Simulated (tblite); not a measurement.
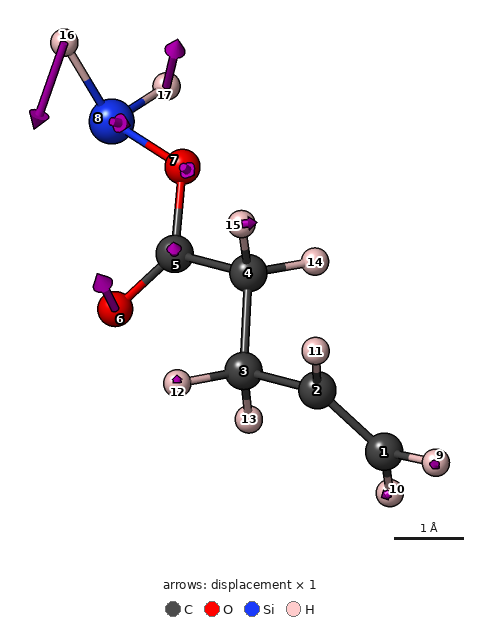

This is a relaxation of C$_{5}$H$_{9}$O$_{2}$Si (multiplicity 2). The starting structure is drawn; purple arrows show the displacements, at their true length. The two geometries are superimposed by the best rigid fit.

The picture is a ball-and-stick view, seen from a free direction.

Computed with GFN2-xTB geometry optimisation, gas phase (tblite 0.8.0). 

**Which element moves most?**

Hydrogen: up to 1.50 Å, against 0.83 Å for oxygen.

**What did the optimiser do to the structure, and how much energy did it gain?**

Over 150 geometry steps the energy falls by 0.260 eV. The atom that moves furthest after the best rigid fit is H16 (1.50 Å). Largest moves by element: H 1.50 Å, O 0.83 Å, Si 0.40 Å, C 0.24 Å. Near-neighbour distances that change, for instance: Si8–H16 1.477 → 1.446 Å, C5–O7 1.354 → 1.328 Å, C5–O6 1.231 → 1.206 Å, C2–C3 1.514 → 1.495 Å. Among the angles between lasting bonds that change: H16–Si8–H17 107.7° → 120.9°, O7–Si8–H17 108.7° → 99.5°, C5–O7–Si8 123.2° → 129.6°. Among other motions, groups turn about O7–Si8 by about 90°, C4–C5 by about 25°.

The GFN2-xTB geometry optimisation behind this (17 atoms in its input) took 1.8 s of wall time on one thread of Arm Neoverse N1, with a peak memory of 0.18 GiB. The host was shared, so the time is rough.
